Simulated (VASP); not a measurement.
## PbSe: single-point calculation

System: PbSe (R-3m, 2 atoms in the cell).
Method: DFT, plane waves, PAW, settings varied from a PBE run (VASP 6.6.1).

The structure was built on a prototype by a generator. The geometry comes from this level: r2SCAN (a point of a series of strains).

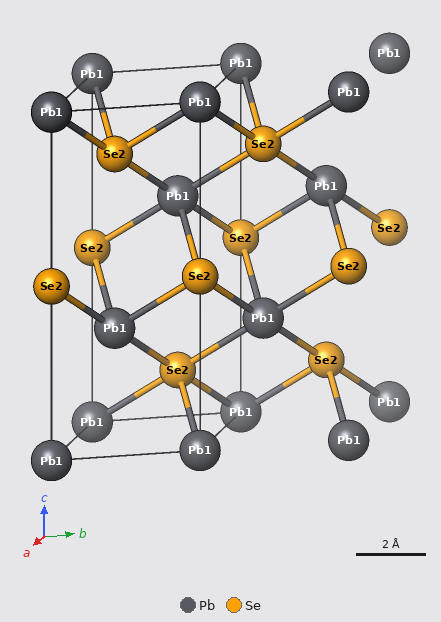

Fig. 1: The input geometry (ball-and-stick view of the cell 3 times as large as that of the calculation, set on its symmetry axes, repeated 1 × 2 × 1, seen slightly off an axis; atoms are numbered from 1 in the order of the input). Near neighbours in the crystal (not all of them lie inside the picture): Pb has 6 Se at 3.11 Å; Se has 6 Pb at 3.11 Å.

INCAR:
```
ENCUT = 520.000000
SIGMA = 0.020000
GGA = PE
PREC = Accurate
IBRION = -1
ISIF = 2
ISMEAR = -1
NBANDS = 17
NSW = 0
LASPH = .TRUE.
LCHARG = .FALSE.
LWAVE = .FALSE.
LREAL = .FALSE.
EDIFF = 1e-08
NELM = 76
```

KPOINTS:
```
KPOINTS created by Atomic Simulation Environment
0
Gamma
8 8 8
0 0 0
```

POSCAR:
```
Pb Se
 1.0000000000000000
    -0.0844822184000000    3.0659940456000001    3.0659940456000001
     3.0659940456000001   -0.0844822184000000    3.0659940456000001
     3.0659940456000001    3.0659940456000001   -0.0844822184000000
 Pb  Se
   1   1
Cartesian
  0.0000000000000000  0.0000000000000000  0.0000000000000000
  3.0237529364000002  3.0237529364000002  3.0237529364000002
```

Hardware: 1 CPU thread, shared host.

Command:
```bash
mpirun -np 1 vasp_std
```

OSZICAR:
```
N       E                     dE             d eps       ncg     rms          rms(c)
DAV:   1     0.156427893685E+03    0.15643E+03   -0.94808E+03  2218   0.119E+03
DAV:   2     0.337095229306E+01   -0.15306E+03   -0.14822E+03  2337   0.306E+02
DAV:   3    -0.821703607512E+01   -0.11588E+02   -0.11513E+02  2816   0.899E+01
DAV:   4    -0.850600572606E+01   -0.28897E+00   -0.28874E+00  2746   0.157E+01
DAV:   5    -0.851521883446E+01   -0.92131E-02   -0.92124E-02  3024   0.272E+00    0.271E+00
DAV:   6    -0.819268335980E+01    0.32254E+00   -0.82250E-01  3299   0.588E+00    0.147E+00
DAV:   7    -0.818857027941E+01    0.41131E-02   -0.12870E-01  2664   0.167E+00    0.840E-01
DAV:   8    -0.819229507973E+01   -0.37248E-02   -0.15072E-02  2574   0.128E+00    0.195E-01
DAV:   9    -0.819166632220E+01    0.62876E-03   -0.32879E-03  3419   0.519E-01    0.605E-02
DAV:  10    -0.819175973799E+01   -0.93416E-04   -0.24866E-04  2563   0.918E-02    0.215E-02
DAV:  11    -0.819176759964E+01   -0.78617E-05   -0.55544E-05  2887   0.750E-02    0.817E-03
DAV:  12    -0.819176765101E+01   -0.51363E-07   -0.30016E-06  2860   0.117E-02    0.198E-03
DAV:  13    -0.819176767768E+01   -0.26672E-07   -0.20297E-07  2657   0.381E-03    0.549E-04
DAV:  14    -0.819176771397E+01   -0.36293E-07   -0.73283E-08  2400   0.138E-03    0.150E-04
DAV:  15    -0.819176772108E+01   -0.71084E-08   -0.97500E-10  2462   0.239E-04
   1 F= -.81917677E+01 E0= -.81917627E+01  d E =-.101096E-04
```

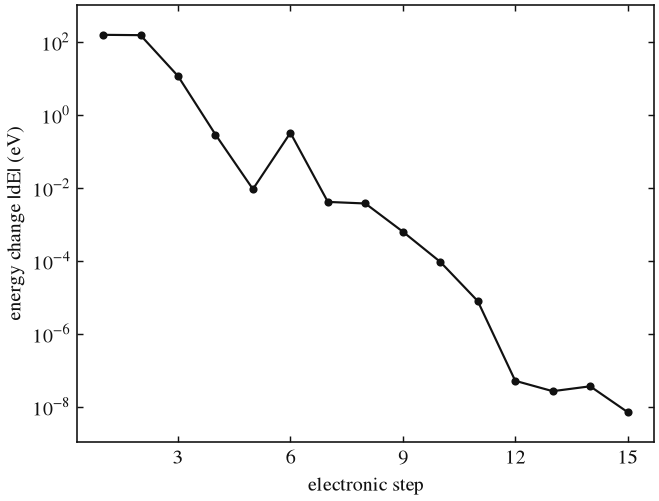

Fig. 2: Convergence of the self-consistent field: energy change |dE| against the electronic step. It takes 15 electronic steps. The density is held fixed in the first few steps, and dE rises again when its update begins.

Parts of OUTCAR:
```
k-points           NKPTS =     65   k-points in BZ     NKDIM =     65   number of bands    NBANDS=     17

   NELECT =      20.0000    total number of electrons

   dimension x,y,z NGX =    32 NGY =   32 NGZ =   32
   dimension x,y,z NGXF=    64 NGYF=   64 NGZF=   64

  energy-cutoff  :      520.00
  volume of cell :       60.02
      direct lattice vectors                 reciprocal lattice vectors
    -0.084482218  3.065994046  3.065994046    -0.156489076  0.160923251  0.160923251
     3.065994046 -0.084482218  3.065994046     0.160923251 -0.156489076  0.160923251
     3.065994046  3.065994046 -0.084482218     0.160923251  0.160923251 -0.156489076

 k-points in reciprocal lattice and weights: KPOINTS created by Atomic Simulation Env
   0.00000000  0.00000000  0.00000000       0.002
   0.12500000  0.00000000 -0.00000000       0.012
   0.25000000  0.00000000 -0.00000000       0.012
   0.37500000  0.00000000  0.00000000       0.012
   0.50000000  0.00000000 -0.00000000       0.006
   0.12500000  0.12500000  0.00000000       0.012
   0.25000000  0.12500000 -0.00000000       0.023
   0.37500000  0.12500000  0.00000000       0.023
   0.50000000  0.12500000 -0.00000000       0.023
  -0.37500000  0.12500000 -0.00000000       0.023
  -0.25000000  0.12500000  0.00000000       0.023
  -0.12500000  0.12500000  0.00000000       0.012
   0.25000000  0.25000000  0.00000000       0.012
   0.37500000  0.25000000  0.00000000       0.023
   0.50000000  0.25000000 -0.00000000       0.023
  -0.37500000  0.25000000 -0.00000000       0.023
  -0.25000000  0.25000000  0.00000000       0.012
   0.37500000  0.37500000  0.00000000       0.012
   0.50000000  0.37500000  0.00000000       0.023
  -0.37500000  0.37500000  0.00000000       0.012
   0.50000000  0.50000000  0.00000000       0.006
   0.12500000  0.12500000  0.12500000       0.004
   0.25000000  0.12500000  0.12500000       0.012
   0.37500000  0.12500000  0.12500000       0.012
   0.50000000  0.12500000  0.12500000       0.012
  -0.37500000  0.12500000  0.12500000       0.012
  -0.25000000  0.12500000  0.12500000       0.012
  -0.12500000  0.12500000  0.12500000       0.012
   0.25000000  0.25000000  0.12500000       0.012
   0.37500000  0.25000000  0.12500000       0.023
   0.50000000  0.25000000  0.12500000       0.023
  -0.37500000  0.25000000  0.12500000       0.023
  -0.25000000  0.25000000  0.12500000       0.023
  -0.12500000  0.25000000  0.12500000       0.023
   0.37500000  0.37500000  0.12500000       0.012
   0.50000000  0.37500000  0.12500000       0.023
  -0.37500000  0.37500000  0.12500000       0.023
  -0.25000000  0.37500000  0.12500000       0.023
  -0.12500000  0.37500000  0.12500000       0.023
   0.50000000  0.50000000  0.12500000       0.012
  -0.37500000  0.50000000  0.12500000       0.023
  -0.25000000  0.50000000  0.12500000       0.023
  -0.12500000  0.50000000  0.12500000       0.012
  -0.37500000 -0.37500000  0.12500000       0.012
  -0.25000000 -0.37500000  0.12500000       0.023
  -0.25000000 -0.25000000  0.12500000       0.012
   0.25000000  0.25000000  0.25000000       0.004
   0.37500000  0.25000000  0.25000000       0.012
   0.50000000  0.25000000  0.25000000       0.012
  -0.37500000  0.25000000  0.25000000       0.012
  -0.25000000  0.25000000  0.25000000       0.012
   0.37500000  0.37500000  0.25000000       0.012
   0.50000000  0.37500000  0.25000000       0.023
  -0.37500000  0.37500000  0.25000000       0.023
  -0.25000000  0.37500000  0.25000000       0.023
   0.50000000  0.50000000  0.25000000       0.012
  -0.37500000  0.50000000  0.25000000       0.023
  -0.25000000  0.50000000  0.25000000       0.012
  -0.37500000 -0.37500000  0.25000000       0.012
   0.37500000  0.37500000  0.37500000       0.004
   0.50000000  0.37500000  0.37500000       0.012
  -0.37500000  0.37500000  0.37500000       0.012
   0.50000000  0.50000000  0.37500000       0.012
  -0.37500000  0.50000000  0.37500000       0.012
   0.50000000  0.50000000  0.50000000       0.002

 E-fermi :   4.6467

 k-point     1 :       0.0000    0.0000    0.0000
  band No.  band energies     occupation
      1     -12.2615      2.00000
      2     -12.2615      2.00000
      3     -12.2607      2.00000
      4     -12.2462      2.00000
      5     -12.2462      2.00000
      6      -8.6982      2.00000
      7      -1.8727      2.00000
      8       2.7455      2.00000
      9       2.7455      2.00000
     10       3.0435      2.00000
     11       9.0747      0.00000
     12       9.1552      0.00000
     13       9.1552      0.00000
     14      10.9597      0.00000
     15      10.9597      0.00000
     16      11.4996      0.00000
     17      12.6540      0.00000

 k-point     2 :       0.1250    0.0000   -0.0000
  band No.  band energies     occupation
      1     -12.2631      2.00000
      2     -12.2617      2.00000
      3     -12.2569      2.00000
      4     -12.2475      2.00000
      5     -12.2442      2.00000
      6      -8.5911      2.00000
      7      -2.2144      2.00000
      8       2.7935      2.00000
      9       2.9669      2.00000
     10       3.0924      2.00000
     11       8.1355      0.00000
     12       8.5284      0.00000
     13       8.5339      0.00000
     14      10.9333      0.00000
     15      11.2692      0.00000
     16      11.7590      0.00000
     17      13.6904      0.00000

 k-point     3 :       0.2500    0.0000   -0.0000
  band No.  band energies     occupation
      1     -12.2690      2.00000
      2     -12.2641      2.00000
      3     -12.2504      2.00000
      4     -12.2461      2.00000
      5     -12.2373      2.00000
      6      -8.2989      2.00000
      7      -2.9842      2.00000
      8       2.9300      2.00000
      9       3.1292      2.00000
     10       3.5304      2.00000
     11       6.7229      0.00000
     12       7.4732      0.00000
     13       7.5448      0.00000
     14      11.1339      0.00000
     15      12.0644      0.00000
     16      12.6026      0.00000
     17      15.4484      0.00000

 k-point     4 :       0.3750    0.0000    0.0000
  band No.  band energies     occupation
      1     -12.2757      2.00000
      2     -12.2683      2.00000
      3     -12.2508      2.00000
      4     -12.2362      2.00000
      5     -12.2295      2.00000
      6      -7.9353      2.00000
      7      -3.7463      2.00000
      8       3.1089      2.00000
      9       3.2463      2.00000
     10       4.0828      2.00000
     11       5.6023      0.00000
     12       6.6308      0.00000
     13       6.7694      0.00000
     14      11.9910      0.00000
     15      13.2663      0.00000
     16      13.8631      0.00000
     17      15.6687      0.00000

 k-point     5 :       0.5000    0.0000   -0.0000
  band No.  band energies     occupation
      1     -12.2785      2.00000
      2     -12.2703      2.00000
      3     -12.2508      2.00000
      4     -12.2320      2.00000
      5     -12.2262      2.00000
      6      -7.7504      2.00000
      7      -4.0805      2.00000
      8       3.2024      2.00000
      9       3.3086      2.00000
     10       4.5339      1.99292
     11       4.9534      0.00000
     12       6.3034      0.00000
     13       6.4725      0.00000
     14      12.9746      0.00000
     15      14.2215      0.00000
     16      14.3413      0.00000
     17      15.2979      0.00000

 [... the levels of 59 k-points are left out ...]

 k-point    65 :       0.5000    0.5000    0.5000
  band No.  band energies     occupation
      1     -12.2692      2.00000
      2     -12.2692      2.00000
      3     -12.2603      2.00000
      4     -12.2275      2.00000
      5     -12.2275      2.00000
      6      -7.6949      2.00000
      7      -3.9194      2.00000
      8       3.1180      2.00000
      9       3.1180      2.00000
     10       4.3163      2.00000
     11       4.7374      0.02124
     12       6.1058      0.00000
     13       6.1058      0.00000
     14      13.0894      0.00000
     15      14.7807      0.00000
     16      14.8481      0.00000
     17      14.8481      0.00000

  Total        0.0029630      0.0029630      0.0029630      0.1667566      0.1667566      0.1667566
  in kB        0.0790892      0.0790892      0.0790892      4.4510755      4.4510755      4.4510755
  external PRESSURE =       0.0790892 kB  Pullay stress =       0.0000000 kB

 POSITION                                       TOTAL-FORCE (eV/Angst)
 -----------------------------------------------------------------------------------
      0.00000      0.00000      0.00000         0.000000      0.000000      0.000000
      3.02375      3.02375      3.02375        -0.000000     -0.000000     -0.000000
 -----------------------------------------------------------------------------------
    total drift:                                0.000000     -0.000000     -0.000000

  FREE ENERGIE OF THE ION-ELECTRON SYSTEM (eV)
  ---------------------------------------------------
  free  energy   TOTEN  =        -8.1917677211 eV

  energy  without entropy=       -8.1917576114  energy(sigma->0) =       -8.19176267
```

Key numbers:

```json
{"quantity": "outcome", "value": "converged"}
{"quantity": "space group (tolerance 0.01 Å)", "value": "R-3m (166)"}
{"quantity": "electrons treated", "value": "20"}
{"quantity": "free energy", "value": "−8.1918 eV"}
{"quantity": "Fermi energy", "value": "4.647 eV"}
{"quantity": "band gap", "value": "0.20 eV"}
{"quantity": "pressure", "value": "0.01 GPa"}
{"quantity": "largest force (length of the vector)", "value": "under 0.001 eV/Å"}
{"quantity": "wall time", "value": "40 s"}
{"quantity": "peak memory", "value": "0.21 GiB"}
```

Notes:

Settings chosen away from the usual ones: EDIFF = 1e-08; NELM = 76. Spin–orbit coupling is left out, which matters for Pb.

Hardware: one MPI rank of Intel Xeon Platinum 8488C. The machine was shared with other jobs.
